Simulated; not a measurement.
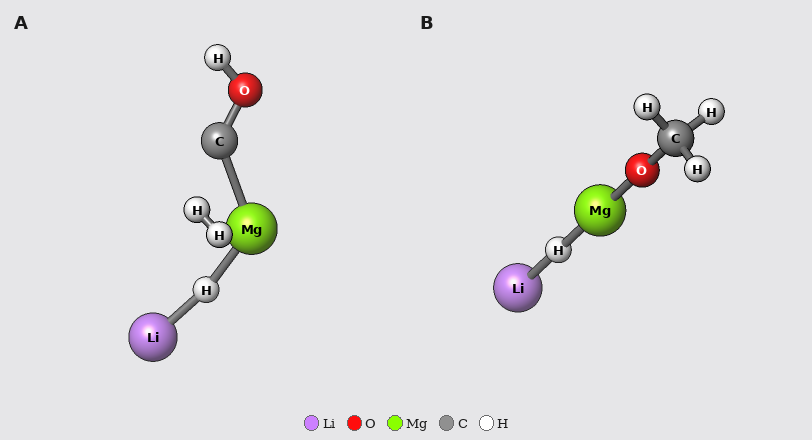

2 stationary structures of one formula. State: charge +1, singlet. Geometries: PBE-D4/def2-SVP. Electronic energies: PBE-D4/def2-SVP, without zero-point energy. No frequency run is at hand to confirm each as a minimum. Each is one conformer, not always the lowest.

Rank them by energy, lowest first.

B is lowest; A lies 103.3 kcal/mol above it (C1).

Cost: of two timed runs behind this (inputs of 8 atoms), the shorter needed 29 s of wall time and the longer 81 s, on 2 threads of Arm Neoverse V2. The hosts were shared, so the times are rough. The program was a development build.
